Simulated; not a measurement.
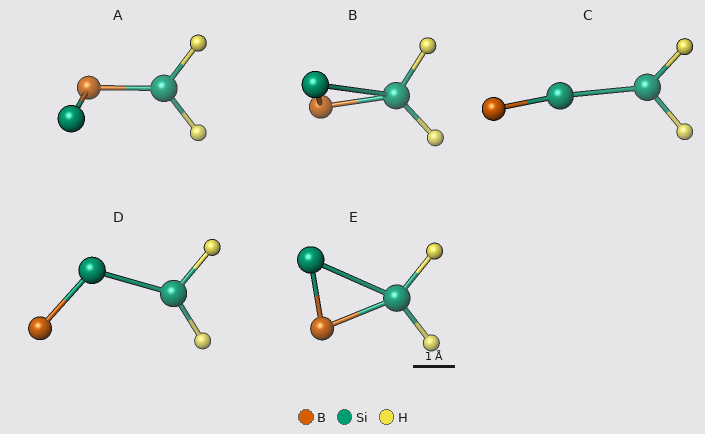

5 geometries from one relaxation of BSi2H2 (multiplicity 2), in shuffled order. A ball-and-stick model, seen at a tilt.

Level of theory: UKS PBE0-D4/def2-TZVP. (force threshold 0.005 eV/Å; at most 200 steps)

Put them in the order of the run, from the start to the converged end.

C, D, E, B, A. They are steps 0, 7, 14, 23, 31, at +2.472 eV, +1.501 eV, +0.201 eV, +0.130 eV relative to the last. After 30 accepted moves (31 points after the start) the energy has fallen by 2.472 eV. Largest force component: 0.5 eV/Å at the start, 0.001 eV/Å at the end. The line search rejected the trial step at point 20 of the run. The B atom moves most after the best rigid fit: 2.03 Å. By element the largest moves are B 2.03 Å, Si 1.41 Å, H 0.42 Å. Near-neighbour distances that change, for instance: B–Si 3.995 → 1.856 Å, Si–Si 2.207 → 2.891 Å, B–Si 1.810 → 1.861 Å. New bonds form: B–Si (4.00 → 1.86 Å). Bonds break: Si–Si (2.21 → 2.89 Å). Bond angles that change, for instance: H–Si–H 102.4° → 110.5°.

Time and hardware: the PBE0-D4/def2-TZVP relaxation behind this (5 atoms in its input) needed 2.3 min of wall time on 2 threads of Arm Neoverse V2. Launch command: `dft run in.yaml --threads 2 --pin off --events-out ev --progress --plain --max-ram 4352MiB`. The host was shared, so the time is rough. The program was a development build.
